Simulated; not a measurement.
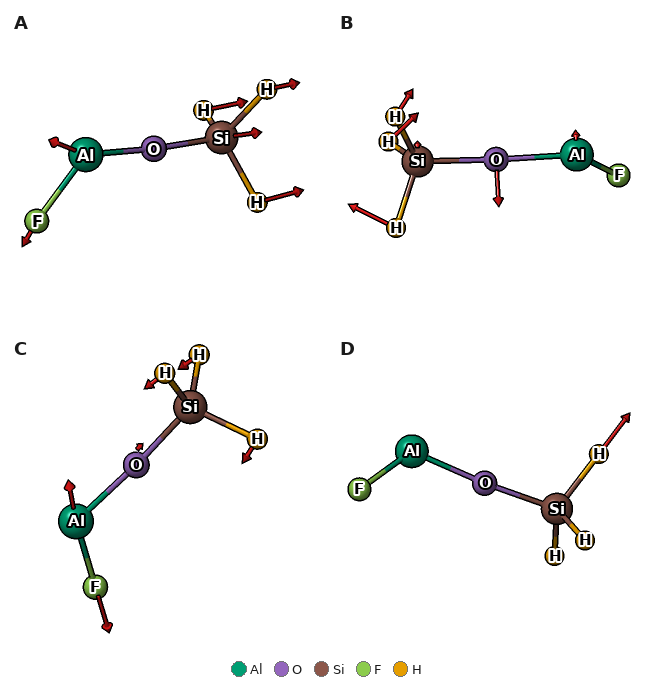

4 normal modes of one molecule or complex, as arrows. The species is neutral and a spin doublet. Harmonic vibrations computed with UKS PBE0-D4/def2-TZVP at a stationary point of the same level.

### Match the panels to the wavenumbers 82 cm⁻¹, 538 cm⁻¹, 833 cm⁻¹, 2219 cm⁻¹.

A: 538 cm⁻¹
B: 82 cm⁻¹
C: 833 cm⁻¹, Al–F stretching
D: 2219 cm⁻¹, Si–H stretching

Timing: the PBE0-D4/def2-TZVP vibrational analysis behind this (7 atoms in its input) needed 58 s of wall time on one NVIDIA H100 GPU, with 4 threads of AMD EPYC 7R13. The host and GPU were shared, and the program was a development build.
